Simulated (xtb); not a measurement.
**C2H4AlCl at GFN2-xTB (GBSA n-hexane, reference state reference)**

We compute an optimisation with harmonic vibrations of C2H4AlCl. 

The results are computed with xtb 6.7.1 later snapshot.

6 further runs of the same task are left out: 2 that didn't finish, 4 set aside as unsound or not needed.

### Step 1. The structure to begin with

C2H4AlCl: 8 atoms, total charge 0, spin state singlet. The shape was relaxed beforehand at GFN2-xTB. The run starts from this shape.

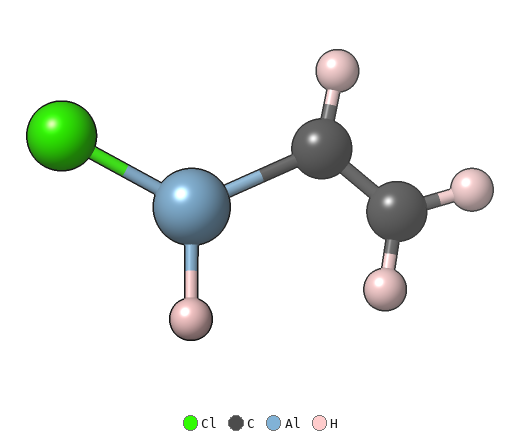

The structure, seen from a chosen angle (chlorine green, carbon dark grey, aluminium light blue, hydrogen pink).

### Step 2. An optimisation with harmonic vibrations at GFN2-xTB (GBSA n-hexane, reference state reference)

The input, input.inp:

```
$thermo
   temp=100.0,300.0,500.0,1000.0
$end
```

The input, coord:

```
$coord angs
    -3.0114120    -1.1629460    -0.6607550  Cl
     0.0193490     0.7092730    -0.2573250  C
     1.2675900     0.6214650     0.2021670  C
    -1.0949570    -0.9103450    -0.0659460  Al
    -0.2922300     1.6564870    -0.7021730  H
     1.9850030     1.4309970     0.1600760  H
     1.6239540    -0.2967290     0.6517360  H
    -0.4050960    -2.1054010     0.6165210  H
$end
```

Started as:

```console
$ xtb coord --input input.inp --ohess --gfn 2 --pop --gbsa n-hexane reference > run.log 2> xtb.err
```

The log of the run:

```text
* xtb version 6.7.1
[...]
      * Solvation model:               GBSA
        Solvent                        n-hexane
[...]
        Solvent mass                       8.6180E+01 g/mol
[...]
          :  # basis functions                  32          :
[...]
          :  # electrons                        22          :
[...]
          :  Hamiltonian                  GFN2-xTB          :
[...]
          :  net charge                          0          :
          :  unpaired electrons                  0          :
[...]
   *** convergence criteria satisfied after 14 iterations ***
[...]
   *** GEOMETRY OPTIMIZATION CONVERGED AFTER 5 ITERATIONS ***
[...]
   *** convergence criteria satisfied after 3 iterations ***
[...]
         ::                     SUMMARY                     ::
         :::::::::::::::::::::::::::::::::::::::::::::::::::::
         :: total energy             -11.968322932023 Eh    ::
         :: w/o Gsasa/hb/shift       -11.960551862176 Eh    ::
         :: gradient norm              0.000370764356 Eh/a0 ::
         :: HOMO-LUMO gap              3.965082820929 eV    ::
         ::.................................................::
         :: SCC energy               -12.097932158399 Eh    ::
         :: -> isotropic ES            0.029311540727 Eh    ::
         :: -> anisotropic ES          0.003146755159 Eh    ::
         :: -> anisotropic XC         -0.000192903823 Eh    ::
         :: -> dispersion             -0.004169727864 Eh    ::
         :: -> Gsolv                  -0.008214700589 Eh    ::
         ::    -> Gelec               -0.000443630742 Eh    ::
         ::    -> Gsasa               -0.010926515195 Eh    ::
         ::    -> Ghb                  0.000000000000 Eh    ::
         ::    -> Gshift               0.003155445348 Eh    ::
[...]
        11        2.0000           -0.3886373             -10.5754 (HOMO)
        12                         -0.2429228              -6.6103 (LUMO)
[...]
     #   Z          covCN         q      C6AA      α(0)
     1  17          0.769    -0.155   103.840    15.588
     2   6          2.743    -0.132    31.343     9.167
     3   6          2.902    -0.062    29.546     8.913
     4  13          2.560     0.334    95.386    19.997
     5   1          0.924     0.063     2.167     2.302
     6   1          0.925     0.044     2.396     2.421
     7   1          0.925     0.051     2.304     2.374
     8   1          0.882    -0.142     7.337     4.240
[...]
molecular dipole:
                 x           y           z       tot (Debye)
 q only:        0.440       0.375       0.020
   full:        0.464       0.431       0.008       1.611
molecular quadrupole (traceless):
[...]
          | TOTAL ENERGY              -11.968322931751 Eh   |
          | TOTAL ENTHALPY            -11.880160419247 Eh   |
          | TOTAL FREE ENERGY         -12.059646135101 Eh   |
          | GRADIENT NORM               0.000370752104 Eh/α |
[...]
```

Standard error:

```text
normal termination of xtb
```

It took 0.15 s on 1 thread of Arm Neoverse V2, shared host.

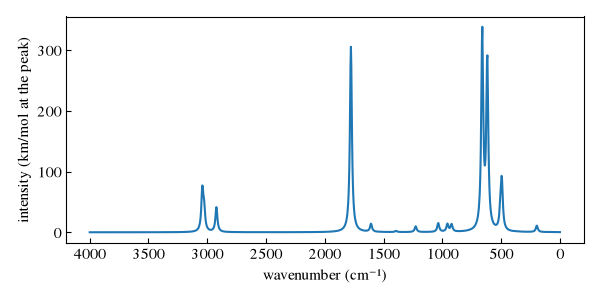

Harmonic infrared spectrum, unscaled, lines broadened by 10 cm⁻¹.

### Step 3. What came out

At GFN2-xTB (GBSA n-hexane, reference state reference):

| quantity | value |
| --- | --- |
| total energy at the end | -11.96832 Eh |
| dipole moment | 1.61 D |
| HOMO energy | -10.58 eV |
| LUMO energy | -6.61 eV |
| HOMO–LUMO gap | 3.97 eV |
| dispersion energy | -10.95 kJ/mol |
| solvent term in the energy | -21.6 kJ/mol |
| mean polarisability (D4 model) | 65.0 bohr³ |
| lowest harmonic wavenumber | 86 cm⁻¹ |
| highest harmonic wavenumber | 3042 cm⁻¹ |
| zero-point energy | 125.1 kJ/mol |

At the final geometry: Bond lengths: C2–C3 1.334 Å, Cl1–Al4 2.026 Å, C2–Al4 1.976 Å, C2–H5 1.092 Å, C3–H6 1.083 Å, C3–H7 1.083 Å, Al4–H8 1.543 Å. Angles: C3–C2–Al4 116.5°, Cl1–Al4–C2 127.7°, C2–C3–H6 123.9°, C2–C3–H7 120.5°, C3–C2–H5 117.8°, Al4–C2–H5 125.8°, Cl1–Al4–H8 116.5°, C2–Al4–H8 115.8°, H6–C3–H7 115.6°. All 18 modes are real, so the shape is a minimum at this level.
